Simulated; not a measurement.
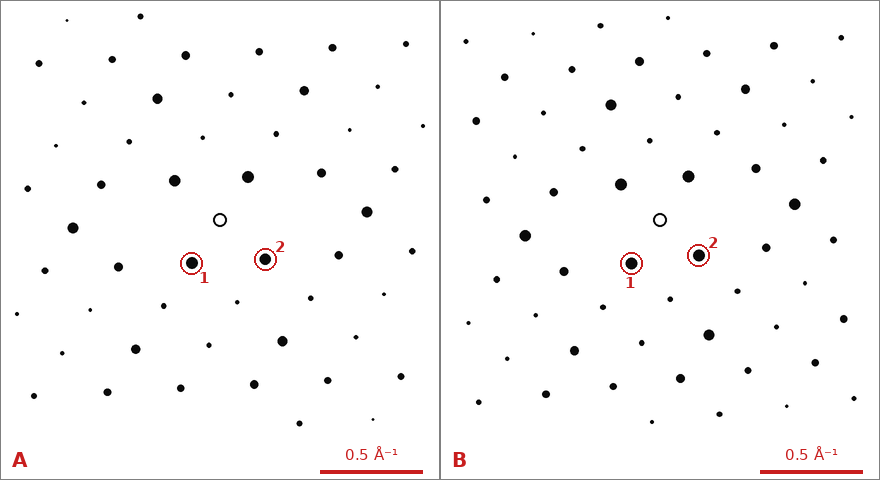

Kinematic electron diffraction patterns (300 kV, B = 0.5 Å², same scale) along [111] of the run's own cell, for the start and the end of one relaxation of RbFe with DFT PBE, scalar-relativistic, plane waves, PAW. k mesh 12×12×6. The start is a generated model structure, and the relaxation ends in the nearest stationary point of its symmetry, not necessarily the ground state. Spot 1 is -1 0 1 and spot 2 is 0 -1 1 in both.

Start structure:

```
Rb Fe
1.0
     4.27667    0.00000    0.00000
     0.00000    4.21674    0.00000
     0.00000    0.00000    9.60648
Rb Fe
2 2
Direct
  0.75000 0.00000 0.73696
  0.25000 0.00000 0.26304
  0.75000 0.50000 0.03684
  0.25000 0.50000 0.96316
```

Question: Which pattern belongs to the start structure, and which to the relaxed one?

Answer: B is the start: its cell gives d(1) = 3.907 Å, d(2) = 3.861 Å and an angle of 80.6°. A is the relaxed structure, with d(1) = 3.957 Å (+1.3 %), d(2) = 3.400 Å (-11.9 %) and 82.4°.

Question: Summarise the relaxation behind the change.

Answer: The volume changed by -9.7 % to 39.11 Å³ an atom; with the mean shift removed, the atoms moved by up to 0.04 Å relative to the cell; the space group stayed Pmma (No. 51); the free energy fell by 6.8 meV an atom. Relaxed cell: a = 4.304 Å, b = 3.613 Å, c = 10.059 Å, α = 90.00°, β = 90.00°, γ = 90.00°.

The PBE cell relaxation behind this (4 atoms in its input) needed 14 min (wall time) on one thread of Intel Xeon 6975P-C (Granite Rapids), with a peak memory of 1.6 GiB. Launch command: `dft run input.yaml --threads 1 --pin off --max-ram 2560MiB --backend cpu --events-out ev --progress --plain --runs-dir out`. The host was shared, and the program was a development build.
